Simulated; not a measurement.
# Geometry relaxation of LiGd₃N₃ (part 1 of 3)

System: LiGd₃N₃ (slab, 7 atoms in the cell).
Method: DFT PBE+U, scalar-relativistic, plane waves, PAW, Ueff = 6 eV on Gd f, spin-polarised.

The input holds or restrains some coordinates. Forces given for the steps count only the free coordinates. It belongs to a series of runs on one base structure; here: Li put at a top Gd site. Figures and captions count atoms from 1; the log counts them from 0 in places.

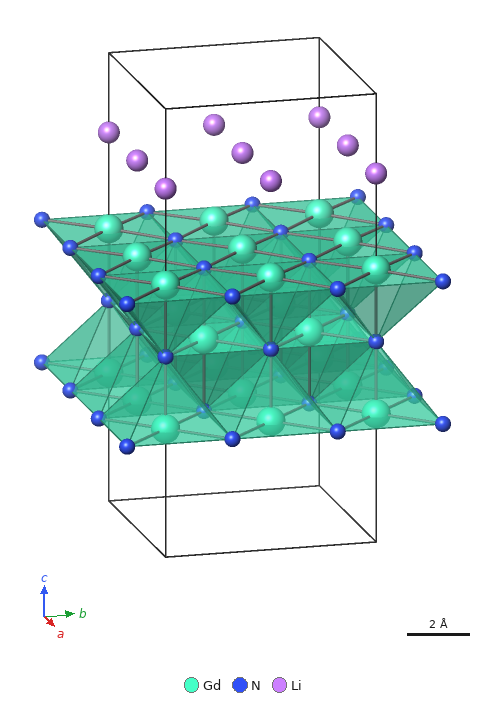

**Figure 1.** The starting structure (polyhedral view of the 2 × 2 repeat of the cell, with the vacuum cut short, seen slightly off an axis; polyhedra are completed across the faces of the cell). An atom can appear more than once, as a periodic image.

Input file
```yaml
crystal:
  lattice:
    - [3.5369293656, 0.0, 0.0]
    - [0.0, 3.5369293656, 0.0]
    - [0.0, 0.0, 24.0019734779]
  atoms:
    - { symbol: Gd, position: [0.0, 0.0, 0.3541375466], spin: 7.61 }
    - { symbol: "N", position: [0.5, 0.5, 0.3541375466], spin: -0.16 }
    - { symbol: Gd, position: [0.5, 0.5, 0.4548262402], spin: 7.58 }
    - { symbol: "N", position: [0.0, 0.0, 0.4551488191], spin: -0.13 }
    - { symbol: Gd, position: [0.0, 0.0, 0.5560073242], spin: 7.61 }
    - { symbol: "N", position: [0.5, 0.5, 0.5540764029], spin: -0.15 }
    - { symbol: Li, position: [0.0, 0.0, 0.6909962243], spin: 1.0 }
basis:
  ecutwfc: 420
kpoints:
  mp_grid: { grid: [8, 8, 1] }
hamiltonian:
  xc: pbe
  hubbard: { sites: [{ species: Gd, l: f, u_eff: 6.0 }] }
scf:
  occupations: { method: gaussian, width: 0.1 }
  lower_state_search: "off"
output:
  forces: true
  eigenvalues: true
  populations: true
  write_density: true
  write_potential: true
  elf: true
  volumetric_format: npy
magnetization:
  spin_polarized: true
relax:
  adjacent_minimum: "off"
  f_tol: 0.03
  max_steps: 70
  constraints: [{ sites: [0, 1] }]
efield:
  axis: 3
  dipole_correction: true
  ramp_width: 0.04
```

Machine: 4 threads of Arm Neoverse V2, 24 GiB of memory available, shared host.

Run as:
```bash
dft run input.yaml --threads 4 --pin off --max-ram 10240MiB --backend cpu --events-out ev --progress --plain --runs-dir out
```

What the program printed
```
Gd: projections on atomic orbitals take those of the free atom [Kr 4d10] 4f7 5s2 5p6 5d1 6s2, of charge +0.00 (hamiltonian.pseudopotentials.projection_atoms); the dataset's partial waves leave at most 2.5e-4 of an orbital's norm unspanned inside its sphere
N: projections on atomic orbitals take those of the free atom [He] 2s2 2p3, of charge +0.00 (hamiltonian.pseudopotentials.projection_atoms); the dataset's partial waves leave at most 9.3e-9 of an orbital's norm unspanned inside its sphere
Li: projections on atomic orbitals take those of the free atom 1s2 2s1, of charge +0.00 (hamiltonian.pseudopotentials.projection_atoms); the dataset's partial waves leave at most 8.9e-11 of an orbital's norm unspanned inside its sphere
Engine: dft, aarch64-unknown-linux-gnu
Pseudopotentials: kind: paw
Pseudopotential: Gd, paw, valence charge 18, recommended cutoff 420 eV (normal), Gd.paw
Pseudopotential: N, paw, valence charge 5, recommended cutoff 420 eV (normal), N.paw
Pseudopotential: Li, paw, valence charge 3, recommended cutoff 420 eV (normal), Li.paw
Functional definition: PBE
  parameter kappa = 0.804
  parameter beta = 0.06672455060314922
  exchange = pbe_x(kappa = kappa, mu = beta*pi^2/3)
  correlation = pbe_c(beta = beta)
Crystal: 7 atoms, lattice volume = 300.262 Å³
Basis set: ecut = 420 eV, 5845 PW (Γ), exchange–correlation on 48×48×324 points (8 copies of the dense FFT grid, shifted against one another)
Bands: 58, of which v1, the nominal top of the filled ones, is band 36 counted from 1 (35 counted from 0)
Symmetry: 8 space group operations
k-points: 15 of 64
Non-local potential: Gd, projectors of the file, l = 0: 3, l = 1: 2, l = 2: 2, l = 3: 3
Non-local potential: N, projectors of the file, l = 0: 2, l = 1: 2, l = 2: 1
Non-local potential: Li, projectors of the file, l = 0: 3, l = 1: 2, l = 2: 1
PAW form: soft (Blöchl's): semilocal exchange-correlation on the pseudo side does not see the compensation charge
PAW one-centre angular grid: Gd, 590 points (default); XC on 64 Gauss nodes
PAW one-centre angular grid: N, 110 points (default); XC on 64 Gauss nodes
PAW one-centre angular grid: Li, 110 points (default); XC on 64 Gauss nodes
Initial density: superposition of atomic densities (neutral atoms: chi_scale 0, normalization atom)
Starting moments: Σ|m| = 24.24 μB on 7 of 7 sites
Initial wavefunctions: pseudopotential atomic-orbital guess
Functional: x = pbe(κ = 0.804, μ = 0.2195149727645171), c = pbe(β = 0.06672455060314922)
SCF iter   1: F=—  HF=-29364.235675 eV  |F-HF|=—  |Δ(HF+E_count)|=         —  Δρ=1.71e-1 (↑1.36e-1 ↓1.71e-1)  dr2=7.80e1  dr2_m=5.85e1  M=21.924 μB ∫|m|=22.701 μB  β_m=0.30  ethr=3.10e-3  p=0.000 e·Å  D=1.55e-7 V/Å  ΔV_dip=-0.00 eV  dr2_dipole=9.33e0  V_vac-E_F(+/−)=7.16/7.16 eV  ⟨swp⟩=8.2  Hψ=7538  notcnv=0
efield: sawtooth ramp at fractional position 0.0026 (placed from the atoms, in the widest stretch of the axis that holds none; the zero of the levels goes with the place), width 0.0400; the density the first Hamiltonian is built on has a dipole p = 0.000 e·Å; the dipole correction subtracts the counter field D = 1.55e-7 V/Å, which shifts the + side's vacuum level by -0.00 eV against the − side's; the planar-averaged density in the ramp window peaks in size at 3.1e-7 e/Å³
preconditioner: auto → none  [metal: Δε(μ)=0.029 eV  Ē_g=14.489 eV  σ=0.100 eV  W_gap=0.16  n_scr=52 (ndim 8)  ℏωp=17.1 eV  f_vac=0.504  D(μ)=1.25/eV (n_scr^D=6)  sad-step TF]
SCF iter   2: F=—  HF=-29359.259279 eV  |F-HF|=—  |Δ(HF+E_count)|=    4.98e0  Δρ=1.17e-1 (↑9.98e-2 ↓1.17e-1)  dr2=3.68e1  dr2_m=3.13e1  M=21.843 μB ∫|m|=22.787 μB  β_m=0.30  ethr=3.10e-3  p=-0.000 e·Å  D=-3.86e-6 V/Å  ΔV_dip=0.00 eV  dr2_dipole=7.87e0  V_vac-E_F(+/−)=6.90/6.90 eV  ⟨swp⟩=4.3  Hψ=4413  notcnv=0  defer=180  κ⁻¹=1.0e0(r=1)
SCF iter   3: F=—  HF=-29493.852312 eV  |F-HF|=—  |Δ(HF+E_count)|=    1.35e2  Δρ=3.44e-1 (↑3.44e-1 ↓1.29e-1)  dr2=9.94e3  dr2_m=6.42e1  M=14.561 μB ∫|m|=15.031 μB  β_m=0.30  ethr=3.10e-3  p=1.426 e·Å  D=8.60e-1 V/Å  ΔV_dip=-20.63 eV  dr2_dipole=9.81e3  V_vac-E_F(+/−)=-8.04/12.59 eV  ⟨swp⟩=26.2  Hψ=35412  notcnv=0  defer=201  κ⁻¹=7.6e-4(r=2)
SCF iter   4: F=—  HF=-29357.244555 eV  |F-HF|=—  |Δ(HF+E_count)|=    1.37e2  Δρ=9.73e-2 (↑9.73e-2 ↓6.01e-2)  dr2=6.75e1  dr2_m=1.47e1  M=20.222 μB ∫|m|=21.120 μB  β_m=0.30  ethr=3.10e-3  p=-0.409 e·Å  D=-2.46e-1 V/Å  ΔV_dip=5.91 eV  dr2_dipole=2.72e1  V_vac-E_F(+/−)=9.05/3.19 eV  ⟨swp⟩=15.6  Hψ=16613  notcnv=0  defer=203  κ⁻¹=2.6e-4(r=3)
SCF iter   5: F=—  HF=-29358.484648 eV  |F-HF|=—  |Δ(HF+E_count)|=    1.24e0  Δρ=7.87e-2 (↑7.37e-2 ↓7.87e-2)  dr2=4.77e0  dr2_m=1.58e1  M=21.236 μB ∫|m|=22.198 μB  β_m=0.30  ethr=3.10e-3  p=-0.388 e·Å  D=-2.34e-1 V/Å  ΔV_dip=5.61 eV  dr2_dipole=1.04e-1  V_vac-E_F(+/−)=11.11/5.56 eV  ⟨swp⟩=10.5  Hψ=7957  notcnv=1  defer=237  κ⁻¹=6.1e-5(r=4)
SCF iter   6: F=—  HF=-29359.180772 eV  |F-HF|=—  |Δ(HF+E_count)|=   6.96e-1  Δρ=5.67e-2 (↑5.12e-2 ↓5.67e-2)  dr2=2.47e0  dr2_m=7.90e0  M=21.263 μB ∫|m|=22.133 μB  β_m=0.30  ethr=3.10e-3  p=-0.387 e·Å  D=-2.33e-1 V/Å  ΔV_dip=5.59 eV  dr2_dipole=8.66e-1  V_vac-E_F(+/−)=9.71/4.17 eV  ⟨swp⟩=8.1  Hψ=5168  notcnv=0  defer=198  κ⁻¹=9.3e-6(r=5)
SCF iter   7: F=—  HF=-29359.512273 eV  |F-HF|=—  |Δ(HF+E_count)|=   3.32e-1  Δρ=3.96e-2 (↑3.75e-2 ↓3.96e-2)  dr2=9.94e-1  dr2_m=4.04e0  M=21.196 μB ∫|m|=22.082 μB  β_m=0.30  ethr=3.10e-3  p=-0.391 e·Å  D=-2.36e-1 V/Å  ΔV_dip=5.66 eV  dr2_dipole=6.36e-1  V_vac-E_F(+/−)=8.96/3.36 eV  ⟨swp⟩=6.3  Hψ=3984  notcnv=0  defer=198  κ⁻¹=2.7e-6(r=6)
SCF iter   8: F=—  HF=-29359.694598 eV  |F-HF|=—  |Δ(HF+E_count)|=   1.82e-1  Δρ=2.77e-2 (↑2.77e-2 ↓2.76e-2)  dr2=5.34e-1  dr2_m=2.10e0  M=21.167 μB ∫|m|=22.046 μB  β_m=0.30  ethr=1.38e-3  p=-0.338 e·Å  D=-2.04e-1 V/Å  ΔV_dip=4.89 eV  dr2_dipole=5.10e-1  V_vac-E_F(+/−)=7.78/2.94 eV  ⟨swp⟩=5.6  Hψ=3731  notcnv=0  defer=186  κ⁻¹=1.2e-6(r=7)
SCF iter   9: F=—  HF=-29359.787036 eV  |F-HF|=—  |Δ(HF+E_count)|=   9.24e-2  Δρ=2.11e-2 (↑2.11e-2 ↓1.92e-2)  dr2=3.90e-1  dr2_m=1.11e0  M=21.155 μB ∫|m|=22.022 μB  β_m=1.20  ethr=7.42e-4  p=-0.269 e·Å  D=-1.62e-1 V/Å  ΔV_dip=3.89 eV  dr2_dipole=4.16e-1  V_vac-E_F(+/−)=6.51/2.67 eV  ⟨swp⟩=5.2  Hψ=3361  notcnv=0  defer=180
Mixer restart at iter 9: flushing history
spin-set hold released at iteration 9 (site moments contracting): the magnetisation degrees of freedom join the quasi-Newton model from the next iteration; the mixer history was flushed
SCF iter  10: F=—  HF=-29360.937454 eV  |F-HF|=—  |Δ(HF+E_count)|=    1.15e0  Δρ=1.45e-2 (↑1.38e-2 ↓1.45e-2)  dr2=6.01e1  dr2_m=2.98e-2  M=21.147 μB ∫|m|=21.967 μB  β_m=1.20  ethr=5.42e-4  p=0.084 e·Å  D=5.04e-2 V/Å  ΔV_dip=-1.21 eV  dr2_dipole=3.62e1  V_vac-E_F(+/−)=3.32/4.55 eV  ⟨swp⟩=10.8  Hψ=9252  notcnv=0  defer=205  κ⁻¹=1.0e0(r=1)
SCF iter  11: F=—  HF=-29359.656534 eV  |F-HF|=—  |Δ(HF+E_count)|=    1.28e0  Δρ=3.58e-3 (↑3.21e-3 ↓3.58e-3)  dr2=6.22e-1  dr2_m=1.94e-2  M=21.128 μB ∫|m|=21.935 μB  β_m=1.20  ethr=5.42e-4  p=-0.201 e·Å  D=-1.21e-1 V/Å  ΔV_dip=2.91 eV  dr2_dipole=4.45e-1  V_vac-E_F(+/−)=5.18/2.30 eV  ⟨swp⟩=9.8  Hψ=7332  notcnv=0  defer=222  κ⁻¹=3.8e-3(r=2)
SCF iter  12: F=—  HF=-29359.759272 eV  |F-HF|=—  |Δ(HF+E_count)|=   1.03e-1  Δρ=1.28e-3 (↑1.28e-3 ↓1.16e-3)  dr2=1.82e-1  dr2_m=4.77e-4  M=21.111 μB ∫|m|=21.891 μB  β_m=1.20  ethr=5.42e-4  p=-0.144 e·Å  D=-8.71e-2 V/Å  ΔV_dip=2.09 eV  dr2_dipole=1.36e-1  V_vac-E_F(+/−)=4.80/2.73 eV  ⟨swp⟩=5.7  Hψ=3926  notcnv=0  defer=233  κ⁻¹=6.1e-4(r=3)
SCF iter  13: F=—  HF=-29359.794782 eV  |F-HF|=—  |Δ(HF+E_count)|=   3.55e-2  Δρ=9.09e-4 (↑8.49e-4 ↓9.09e-4)  dr2=1.07e-1  dr2_m=6.29e-5  M=21.108 μB ∫|m|=21.882 μB  β_m=1.20  ethr=2.53e-4  p=-0.115 e·Å  D=-6.92e-2 V/Å  ΔV_dip=1.66 eV  dr2_dipole=8.79e-2  V_vac-E_F(+/−)=4.34/2.70 eV  ⟨swp⟩=4.6  Hψ=2865  notcnv=0  defer=182  κ⁻¹=3.4e-5(r=4)
SCF iter  14: F=—  HF=-29359.856290 eV  |F-HF|=—  |Δ(HF+E_count)|=   6.15e-2  Δρ=5.99e-4 (↑5.99e-4 ↓4.41e-4)  dr2=3.84e-3  dr2_m=9.37e-5  M=21.098 μB ∫|m|=21.870 μB  β_m=1.20  ethr=1.48e-4  p=-0.027 e·Å  D=-1.65e-2 V/Å  ΔV_dip=0.40 eV  dr2_dipole=9.63e-5  V_vac-E_F(+/−)=3.37/2.98 eV  ⟨swp⟩=5.7  Hψ=4280  notcnv=0  defer=208  κ⁻¹=6.0e-6(r=5)
SCF iter  15: F=—  HF=-29359.858189 eV  |F-HF|=—  |Δ(HF+E_count)|=   1.90e-3  Δρ=2.38e-4 (↑2.38e-4 ↓2.32e-4)  dr2=1.43e-3  dr2_m=1.13e-5  M=21.096 μB ∫|m|=21.881 μB  β_m=1.20  ethr=5.34e-6  p=-0.025 e·Å  D=-1.50e-2 V/Å  ΔV_dip=0.36 eV  dr2_dipole=1.73e-4  V_vac-E_F(+/−)=3.34/2.99 eV  ⟨swp⟩=3.5  Hψ=3150  notcnv=0  defer=169  κ⁻¹=4.3e-6(r=6)
SCF iter  16: F=—  HF=-29359.859452 eV  |F-HF|=—  |Δ(HF+E_count)|=   1.26e-3  Δρ=1.04e-4 (↑1.04e-4 ↓1.03e-4)  dr2=4.94e-4  dr2_m=4.80e-6  M=21.092 μB ∫|m|=21.891 μB  β_m=1.20  ethr=1.99e-6  p=-0.021 e·Å  D=-1.29e-2 V/Å  ΔV_dip=0.31 eV  dr2_dipole=2.54e-4  V_vac-E_F(+/−)=3.29/2.98 eV  ⟨swp⟩=2.9  Hψ=2519  notcnv=0  defer=162  κ⁻¹=1.2e-6(r=7)
SCF iter  17: F=—  HF=-29359.859536 eV  |F-HF|=—  |Δ(HF+E_count)|=   8.40e-5  Δρ=6.37e-5 (↑6.37e-5 ↓6.36e-5)  dr2=1.72e-4  dr2_m=2.53e-6  M=21.093 μB ∫|m|=21.888 μB  β_m=1.20  ethr=6.86e-7  p=-0.021 e·Å  D=-1.29e-2 V/Å  ΔV_dip=0.31 eV  dr2_dipole=7.31e-5  V_vac-E_F(+/−)=3.28/2.97 eV  ⟨swp⟩=2.6  Hψ=2159  notcnv=0  defer=158  κ⁻¹=3.0e-7(r=8)
SCF iter  18: F=—  HF=-29359.859538 eV  |F-HF|=—  |Δ(HF+E_count)|=   2.47e-6  Δρ=3.52e-5 (↑3.19e-5 ↓3.52e-5)  dr2=3.82e-5  dr2_m=4.32e-7  M=21.093 μB ∫|m|=21.886 μB  β_m=1.20  ethr=2.38e-7  p=-0.022 e·Å  D=-1.30e-2 V/Å  ΔV_dip=0.31 eV  dr2_dipole=2.01e-5  V_vac-E_F(+/−)=3.28/2.97 eV  ⟨swp⟩=1.9  Hψ=1893  notcnv=0  defer=154  κ⁻¹=6.8e-8(r=8)
SCF iter  19: F=-29359.859539 eV  HF=-29359.859539 eV  |F-HF|=1.16e-8  |Δ(HF+E_count)|=   1.41e-6  Δρ=1.21e-5 (↑1.16e-5 ↓1.21e-5)  dr2=1.25e-6  dr2_m=5.46e-8  M=21.094 μB ∫|m|=21.884 μB  ethr=3.12e-8  p=-0.022 e·Å  D=-1.33e-2 V/Å  ΔV_dip=0.32 eV  dr2_dipole=1.47e-7  V_vac-E_F(+/−)=3.28/2.96 eV  ⟨swp⟩=36.0  Hψ=26443  notcnv=0
SCF 1 converged in 19 iterations: F = -29359.859539 eV  dr2 = 1.25e-6
  greatest PAW one-centre occupation: 1.000 electrons in one spin orbital (limit 2), on the Li atom at site 6 (counted from 0), in its partial waves of l = 0
relax step   1: F+E_penalty+E_count = -29359.85953945 eV  Δ(F+E_penalty+E_count) = +0.000e0 eV  max|allowed force component| = 3.408e-1 eV/Å  Δτ_max = 0.0000 Å  (19 SCF iters, dr2 threshold 2.25e-5 eV, accepted)
Initial density: handed on by an earlier stage of this run
Starting moments: Σ|m| = 24.24 μB on 7 of 7 sites; this step starts from the density that it was given
Initial wavefunctions: those handed on with the density
iter 1 solved again at ethr=1.31e-4 eV; its pass at ethr=3.10e-3 eV (dr2=9.42e-2 eV) is discarded
```

Timing: the PBE+U relaxation behind this (7 atoms in its input) took 2.2 min on 4 threads of Arm Neoverse V2. The machine was shared with other jobs. The program was a development build.
